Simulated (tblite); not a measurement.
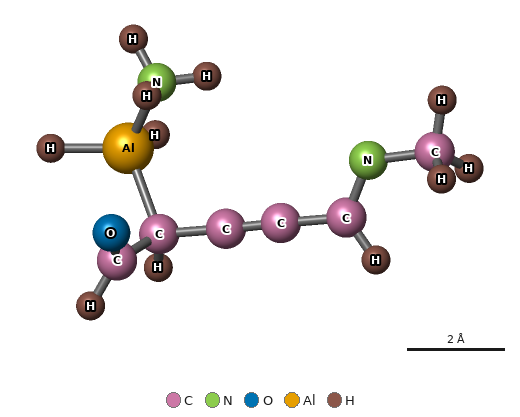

The structure as given in the input (ball-and-stick view, seen at an oblique angle). Sticks mark near contacts.

## Geometry relaxation of C6H11AlN2O (part 1 of 4)

C6H11AlN2O, computed with GFN2-xTB geometry optimisation, gas phase (tblite 0.8.0).

It belongs to a series of runs on one base structure; here: H on C replaced by CH=NMe.

### The input
```
{"job": {"kind": "relax", "xc": "GFN2-xTB", "basis": "xTB"}, "charge": 0, "multiplicity": 1}
C      3.901000     0.247500    -1.803000
N      2.574300     0.124900    -1.196800
C      2.440700    -0.214400     0.059400
C      1.112700    -0.316700     0.602100
C      0.002800    -0.420100     1.080600
C     -1.353200    -0.532000     1.627400
C     -1.660400     0.660100     2.486700
O     -1.630800     1.794100     2.036100
Al    -2.672700    -0.724900     0.146300
N     -2.211500     0.447900    -1.285800
H      4.430500    -0.720400    -1.754600
H      4.477600     1.031400    -1.278600
H      3.765000     0.541900    -2.855800
H      3.295400    -0.405000     0.684000
H     -1.405300    -1.443900     2.249000
H     -1.911500     0.512800     3.549200
H     -2.671700    -2.226600    -0.374500
H     -4.134300    -0.350500     0.682700
H     -2.025300     1.412000    -0.915300
H     -1.341600     0.099800    -1.760700
H     -2.990700     0.499100    -1.978700
```

The first line tells a small driver script what to run in tblite; the rest is the geometry in Å.

Command:
```bash
OMP_NUM_THREADS=1 python <driver script> task.json out
```

### Log
```
step      E/eV     max force
  0    -797.79918    2.855
  1    -797.99424    1.870
  2    -798.09074    1.958
  3    -798.12433    1.657
  4    -798.17638    0.492
  5    -798.20240    0.437
  6    -798.21992    0.567
  7    -798.23591    0.370
  8    -798.24864    0.321
  9    -798.25936    0.331
 10    -798.27613    0.336
 11    -798.29370    0.304
 12    -798.30811    0.227
 13    -798.31772    0.246
 14    -798.32556    0.342
 15    -798.33372    0.327
 16    -798.34275    0.207
 17    -798.35221    0.232
 18    -798.36234    0.254
 19    -798.37380    0.333
 20    -798.38690    0.347
 21    -798.40286    0.366
 22    -798.42267    0.368
 23    -798.44517    0.370
 24    -798.47064    0.479
 25    -798.49607    0.491
 26    -798.51487    0.368
 27    -798.53084    0.319
 28    -798.54453    0.270
 29    -798.55378    0.450
 30    -798.56259    0.218
 31    -798.57201    0.175
 32    -798.58264    0.195
 33    -798.58915    0.201
 34    -798.59758    0.231
 35    -798.60451    0.262
 36    -798.61330    0.275
 37    -798.62328    0.290
 38    -798.63343    0.256
 39    -798.64183    0.241
 40    -798.64899    0.249
 41    -798.65624    0.272
 42    -798.66428    0.234
 43    -798.67113    0.149
 44    -798.67646    0.172
 45    -798.68153    0.187
 46    -798.68788    0.218
 47    -798.69489    0.296
 48    -798.70272    0.267
 49    -798.71100    0.279
 50    -798.72325    0.396
 51    -798.73999    0.404
 52    -798.76339    0.499
 53    -798.78508    0.480
 54    -798.80626    0.385
 55    -798.81617    1.019
 56    -798.86234    0.725
 57    -798.98073    0.762
 58    -799.13586    0.940
 59    -799.22851    1.009
 60    -799.34903    1.008
 61    -799.46471    1.012
 62    -799.62459    1.328
 63    -799.70251    1.082
 64    -799.81576    0.739
 65    -799.85525    0.798
 66    -799.88575    1.095
 67    -799.91855    0.473
 68    -799.94261    1.122
 69    -799.98987    0.412
 70    -800.03110    0.441
 71    -800.05761    0.474
 72    -800.08277    0.436
 73    -800.10918    0.404
 74    -800.14086    0.357
 75    -800.16969    0.516
 76    -800.19905    0.552
 77    -800.22662    0.653
 78    -800.25247    0.409
 79    -800.27273    0.421
 80    -800.29012    0.619
 81    -800.30830    0.362
 82    -800.33367    0.915
 83    -800.36529    0.500
 84    -800.40456    0.634
 85    -800.43424    0.702
 86    -800.45240    1.176
 87    -800.48708    0.608
 88    -800.50632    0.262
 89    -800.52001    0.386
 90    -800.53893    0.489
 91    -800.55193    0.297
 92    -800.56415    0.232
 93    -800.57307    0.271
 94    -800.58095    0.244
 95    -800.58876    0.202
 96    -800.59484    0.276
 97    -800.60063    0.262
 98    -800.60614    0.196
 99    -800.61310    0.292
100    -800.62444    0.283
101    -800.63486    0.291
102    -800.64378    0.242
103    -800.65114    0.221
104    -800.65710    0.144
105    -800.66125    0.133
106    -800.66385    0.122
107    -800.66602    0.134
108    -800.66905    0.164
109    -800.67353    0.271
110    -800.68008    0.216
111    -800.68732    0.291
112    -800.69350    0.166
113    -800.69866    0.202
114    -800.70557    0.212
115    -800.71517    0.242
116    -800.72525    0.258
117    -800.73256    0.289
118    -800.73986    0.193
119    -800.74641    0.149
120    -800.75140    0.238
121    -800.75651    0.214
122    -800.76389    0.214
123    -800.77271    0.185
124    -800.77916    0.227
125    -800.78694    0.262
126    -800.79297    0.227
127    -800.79961    0.166
128    -800.80504    0.196
129    -800.81354    0.144
130    -800.81887    0.130
131    -800.82360    0.167
132    -800.82686    0.191
133    -800.83016    0.157
134    -800.83378    0.115
135    -800.83784    0.133
136    -800.84324    0.157
137    -800.85107    0.244
138    -800.86137    0.285
139    -800.87269    0.269
140    -800.88398    0.286
141    -800.89286    0.395
142    -800.90358    0.270
143    -800.91306    0.272
144    -800.92168    0.241
145    -800.92737    0.201
146    -800.93084    0.149
147    -800.93414    0.124
148    -800.93716    0.247
149    -800.93990    0.222
150    -800.94315    0.248
151    -800.94700    0.119
152    -800.95008    0.114
153    -800.95243    0.174
154    -800.95390    0.137
155    -800.95500    0.080
156    -800.95613    0.075
157    -800.95734    0.113
158    -800.95837    0.123
159    -800.95919    0.080
160    -800.95987    0.066
161    -800.96053    0.069
162    -800.96127    0.087
163    -800.96188    0.082
164    -800.96246    0.080
165    -800.96301    0.063
166    -800.96353    0.072
167    -800.96392    0.065
168    -800.96419    0.044
169    -800.96439    0.038
170    -800.96461    0.043
171    -800.96487    0.056
172    -800.96516    0.055
173    -800.96541    0.032
174    -800.96561    0.034
175    -800.96580    0.037
176    -800.96601    0.038
177    -800.96625    0.049
178    -800.96648    0.044
179    -800.96668    0.029
180    -800.96686    0.034
181    -800.96704    0.033
182    -800.96727    0.036
183    -800.96754    0.036
184    -800.96785    0.039
185    -800.96815    0.041
186    -800.96845    0.036
187    -800.96872    0.028
188    -800.96892    0.025
189    -800.96903    0.026
190    -800.96912    0.032
191    -800.96923    0.030
192    -800.96948    0.037
193    -800.96971    0.037
194    -800.96997    0.035
195    -800.97017    0.033
196    -800.97035    0.033
197    -800.97050    0.036
198    -800.97063    0.024
199    -800.97072    0.015
200    -800.97078    0.017
201    -800.97083    0.024
202    -800.97089    0.021
203    -800.97099    0.019
204    -800.97108    0.024
205    -800.97119    0.028
206    -800.97128    0.028
207    -800.97136    0.016
208    -800.97143    0.017
209    -800.97149    0.020
210    -800.97153    0.016
211    -800.97156    0.009
```

### Trajectory as extended XYZ (Å, eV, eV/Å), 39 of the 212 frames kept, from step=0 to step=211
```
21
Properties=species:S:1:pos:R:3:forces:R:3 step=0 energy=-797.79918
C     3.9010    0.2475   -1.8030   -0.6250  -0.0420   0.5280
N     2.5743    0.1249   -1.1968    0.0790  -0.4890   1.6770
C     2.4407   -0.2144    0.0594   -0.9510   0.7710  -2.5790
C     1.1127   -0.3167    0.6021    0.7350   0.0190  -0.1550
C     0.0028   -0.4201    1.0806   -0.4100  -0.0210  -0.0390
C    -1.3532   -0.5320    1.6274    1.2950   0.3730   1.2170
C    -1.6604    0.6601    2.4867    0.3680   0.4900  -1.0970
O    -1.6308    1.7941    2.0361   -0.0790  -0.5130   0.2220
Al   -2.6727   -0.7249    0.1463   -1.5840  -1.3870   0.7070
N    -2.2115    0.4479   -1.2858    0.4080   0.8060  -0.9460
H     4.4305   -0.7204   -1.7546   -0.0440   0.4300  -0.0080
H     4.4776    1.0314   -1.2786   -0.0480  -0.3860  -0.2330
H     3.7650    0.5419   -2.8558   -0.0010  -0.1420   0.4380
H     3.2954   -0.4050    0.6840    0.2490  -0.1840   0.5260
H    -1.4053   -1.4439    2.2490    0.0940   0.0950  -0.1450
H    -1.9115    0.5128    3.5492   -0.1160  -0.2840  -0.0570
H    -2.6717   -2.2266   -0.3745    0.2730   0.4220  -0.1560
H    -4.1343   -0.3505    0.6827    0.3840   0.2520  -0.3050
H    -2.0253    1.4120   -0.9153   -0.0880  -0.7180  -0.3620
H    -1.3416    0.0998   -1.7607   -0.6850   0.4430   0.3080
H    -2.9907    0.4991   -1.9787    0.7470   0.0650   0.4610
21
Properties=species:S:1:pos:R:3:forces:R:3 step=6 energy=-798.21992
C     3.8670    0.2441   -1.7752   -0.0510   0.0000   0.0310
N     2.5538    0.1245   -1.1958    0.1690   0.0800  -0.2270
C     2.4170   -0.2004    0.0174   -0.1780  -0.0340   0.0920
C     1.1297   -0.3142    0.5912    0.2960   0.0410  -0.1840
C     0.0180   -0.4214    1.0491   -0.5340  -0.1020   0.1620
C    -1.2762   -0.5210    1.6766    0.0020  -0.0450  -0.0880
C    -1.6282    0.6780    2.4584    0.0180  -0.4560  -0.0170
O    -1.6352    1.8031    2.0225    0.0610   0.3660  -0.1660
Al   -2.7521   -0.8145    0.2313    0.1930   0.0940   0.0480
N    -2.2074    0.4488   -1.2822    0.0610   0.0930  -0.0850
H     4.4273   -0.6939   -1.7438   -0.0560  -0.0830   0.0980
H     4.4772    1.0051   -1.2815   -0.0560   0.0230   0.1160
H     3.7496    0.5301   -2.8169   -0.0800   0.0380  -0.1150
H     3.2564   -0.4116    0.6958    0.0460  -0.0290   0.0320
H    -1.3702   -1.4456    2.2659    0.3340   0.0980   0.1700
H    -1.9294    0.4810    3.5099   -0.1080  -0.0090  -0.0790
H    -2.6419   -2.2107   -0.4055    0.0720  -0.0740  -0.0960
H    -4.1359   -0.3109    0.6569   -0.1930   0.1470  -0.0170
H    -2.0194    1.3980   -0.9315   -0.0340  -0.2320   0.0150
H    -1.3543    0.1308   -1.7615   -0.1550   0.0720   0.1620
H    -2.9546    0.5176   -1.9815    0.1960   0.0130   0.1500
21
Properties=species:S:1:pos:R:3:forces:R:3 step=11 energy=-798.29370
C     3.8629    0.2464   -1.7763   -0.0920  -0.0100   0.0870
N     2.5512    0.1378   -1.2112   -0.2540  -0.0340   0.1350
C     2.3953   -0.1993    0.0002    0.0560   0.0200  -0.0860
C     1.1080   -0.3101    0.5624   -0.0810  -0.0290  -0.0480
C    -0.0092   -0.4412    1.0096    0.1920   0.1060  -0.2100
C    -1.2651   -0.5480    1.6885    0.0070  -0.0960   0.0690
C    -1.6321    0.6665    2.4205   -0.0140   0.1240   0.0100
O    -1.6054    1.8013    1.9909    0.0170  -0.1650  -0.1220
Al   -2.7550   -0.8185    0.2541   -0.1640  -0.0600  -0.0910
N    -2.2013    0.4388   -1.2552    0.0080  -0.0310   0.0930
H     4.4002   -0.7056   -1.7077    0.0240   0.0490  -0.0990
H     4.4532    1.0010   -1.2471    0.0450   0.0250  -0.1110
H     3.7293    0.5333   -2.8220    0.1890  -0.0340   0.1030
H     3.2317   -0.4209    0.6891   -0.0780  -0.0100  -0.0770
H    -1.2267   -1.4185    2.3519   -0.0240  -0.0420   0.1170
H    -1.9825    0.4678    3.4513   -0.1580   0.0600   0.0590
H    -2.6000   -2.2104   -0.4420   -0.0210   0.1680   0.0830
H    -4.1754   -0.2478    0.6311    0.2520  -0.0680  -0.0860
H    -2.0173    1.3734   -0.8933    0.0300   0.1570   0.2090
H    -1.3499    0.1402   -1.7279    0.2080  -0.1180   0.0180
H    -2.9209    0.5308   -1.9674   -0.1430  -0.0120  -0.0520
21
Properties=species:S:1:pos:R:3:forces:R:3 step=17 energy=-798.35221
C     3.8412    0.2496   -1.7623    0.1730   0.0310  -0.1510
N     2.5123    0.1526   -1.2329    0.1880   0.0130  -0.0100
C     2.3623   -0.2002   -0.0267   -0.0090  -0.0050  -0.1080
C     1.0792   -0.3215    0.5269   -0.0980  -0.0150   0.0310
C    -0.0458   -0.4374    0.9558    0.0190  -0.1190   0.1320
C    -1.2505   -0.5896    1.7218    0.0290   0.0250   0.2110
C    -1.6451    0.6470    2.3928   -0.1930   0.0670  -0.0650
O    -1.5849    1.7579    1.9034   -0.0660  -0.0230  -0.0500
Al   -2.7399   -0.8181    0.2662   -0.0040  -0.0180  -0.0220
N    -2.1798    0.4420   -1.2168    0.0300  -0.0280   0.1080
H     4.3814   -0.7012   -1.7045   -0.0380  -0.0100   0.0990
H     4.4431    1.0068   -1.2496   -0.0610  -0.0260   0.0890
H     3.7755    0.5304   -2.8101   -0.0880   0.0480  -0.1280
H     3.1960   -0.4364    0.6579   -0.0660  -0.0050  -0.0740
H    -1.1270   -1.4044    2.4437   -0.0580  -0.0670  -0.0810
H    -2.0858    0.4983    3.4050    0.0390   0.0650  -0.1270
H    -2.5840   -2.1739   -0.4505    0.0050  -0.0650   0.0080
H    -4.1374   -0.2192    0.5833    0.0330   0.0030   0.0460
H    -2.0083    1.3625   -0.8044    0.0410   0.0230   0.0150
H    -1.3143    0.1305   -1.6632    0.0340   0.0700   0.0210
H    -2.8971    0.5414   -1.9364    0.0870   0.0370   0.0570
21
Properties=species:S:1:pos:R:3:forces:R:3 step=22 energy=-798.42267
C     3.8585    0.2664   -1.7894   -0.2190  -0.0290   0.1690
N     2.5058    0.1857   -1.2992   -0.2030   0.0160  -0.1040
C     2.2933   -0.2075   -0.1150    0.0050  -0.0160   0.0460
C     1.0153   -0.3446    0.4656   -0.0800   0.0590  -0.2260
C    -0.0780   -0.4891    0.9731    0.3500  -0.0390   0.1080
C    -1.2209   -0.6303    1.8288   -0.0990  -0.0480  -0.3270
C    -1.7222    0.6362    2.3244    0.1880  -0.0950  -0.0340
O    -1.6301    1.6911    1.7149   -0.2300  -0.0170  -0.1130
Al   -2.6817   -0.8329    0.3051   -0.0180   0.0030  -0.0460
N    -2.1182    0.4476   -1.1117    0.1530   0.1520  -0.1310
H     4.3646   -0.6977   -1.6728    0.0670   0.0570  -0.0940
H     4.4268    1.0143   -1.2278    0.0260   0.0130  -0.0960
H     3.8209    0.5461   -2.8458    0.0270  -0.0510   0.1850
H     3.1072   -0.4711    0.5785    0.0730  -0.0950   0.0310
H    -1.0686   -1.4403    2.5407   -0.1150   0.1220   0.1920
H    -2.2418    0.5935    3.2983   -0.0330   0.0090   0.0380
H    -2.5700   -2.1633   -0.4496    0.0950  -0.1460   0.0540
H    -4.0563   -0.1907    0.5494   -0.1720   0.0360   0.2000
H    -1.9657    1.3578   -0.6655    0.0650  -0.0010   0.0880
H    -1.2402    0.1654   -1.5508    0.1070   0.0710   0.0030
H    -2.8076    0.5803   -1.8518    0.0120  -0.0020   0.0570
21
Properties=species:S:1:pos:R:3:forces:R:3 step=28 energy=-798.54453
C     3.8396    0.2771   -1.7896    0.0080   0.0170  -0.0420
N     2.4725    0.2084   -1.3568   -0.0550  -0.0030   0.0930
C     2.2367   -0.2221   -0.1890   -0.0010  -0.0450  -0.0310
C     0.9433   -0.3518    0.3529    0.1500  -0.0700   0.1430
C    -0.0186   -0.5586    1.0640   -0.1210   0.0360  -0.1080
C    -1.2064   -0.6695    1.8514   -0.0130   0.2470   0.1090
C    -1.7754    0.6076    2.2354   -0.0810   0.0590  -0.1110
O    -1.7670    1.6060    1.5190   -0.0240  -0.0970  -0.0420
Al   -2.6573   -0.8362    0.2976   -0.1740  -0.0350  -0.0170
N    -2.0133    0.4852   -1.0416    0.0010  -0.0980   0.0070
H     4.3612   -0.6754   -1.6676   -0.0040  -0.0880   0.0340
H     4.4026    1.0271   -1.2309   -0.0220   0.0930   0.0620
H     3.8521    0.5509   -2.8400   -0.0360   0.0350  -0.1330
H     3.0449   -0.5366    0.4976   -0.0890  -0.0540  -0.0250
H    -1.1028   -1.4000    2.6514   -0.0350   0.0360   0.0540
H    -2.3313    0.6610    3.1934    0.1540  -0.2120  -0.0280
H    -2.5230   -2.2156   -0.4097    0.0230   0.1680   0.1510
H    -4.0415   -0.1738    0.6172    0.1250  -0.1600   0.0080
H    -1.8909    1.3625   -0.5185    0.0410  -0.0150   0.0650
H    -1.1205    0.2439   -1.4716    0.0980   0.0790  -0.0830
H    -2.7136    0.6268   -1.7651    0.0520   0.1080  -0.1050
21
Properties=species:S:1:pos:R:3:forces:R:3 step=33 energy=-798.58915
C     3.8309    0.2825   -1.7935   -0.0130   0.0120  -0.0120
N     2.4591    0.2151   -1.3584    0.0690  -0.0070   0.0170
C     2.2279   -0.2401   -0.1990    0.0380  -0.0290   0.0120
C     0.9504   -0.3701    0.3681    0.0980  -0.0020  -0.0490
C    -0.0292   -0.5606    1.0558   -0.1530  -0.0580   0.0190
C    -1.2005   -0.6522    1.8596    0.0070  -0.1230   0.0110
C    -1.7934    0.6055    2.2008   -0.0210  -0.0120   0.0780
O    -1.8154    1.5895    1.4642   -0.1360   0.1070   0.0390
Al   -2.6713   -0.8283    0.2941    0.1750   0.0910   0.0390
N    -1.9853    0.4822   -1.0442    0.0310   0.0450  -0.0690
H     4.3527   -0.6760   -1.6646   -0.0610   0.1120   0.0200
H     4.3835    1.0443   -1.2299   -0.0640  -0.0600  -0.0540
H     3.8476    0.5541   -2.8498   -0.0550  -0.0120   0.0510
H     3.0284   -0.5731    0.4818    0.0740  -0.0880  -0.0300
H    -1.1213   -1.3585    2.6854    0.0780   0.0080  -0.0670
H    -2.3124    0.6220    3.1763   -0.0470   0.1310  -0.0150
H    -2.5038   -2.2010   -0.3633    0.0230  -0.0770   0.0320
H    -4.0370   -0.2085    0.6443   -0.1100  -0.0240   0.0140
H    -1.8664    1.3401   -0.4778   -0.0130  -0.1030   0.0420
H    -1.0803    0.2847   -1.4777   -0.0040   0.0030  -0.0270
H    -2.6733    0.6653   -1.7728    0.0830   0.0850  -0.0530
```

The GFN2-xTB geometry optimisation behind this (21 atoms in its input) took 3.5 s (wall time) on one thread of Arm Neoverse N1, with a peak memory of 0.18 GiB. The host was shared with other jobs.
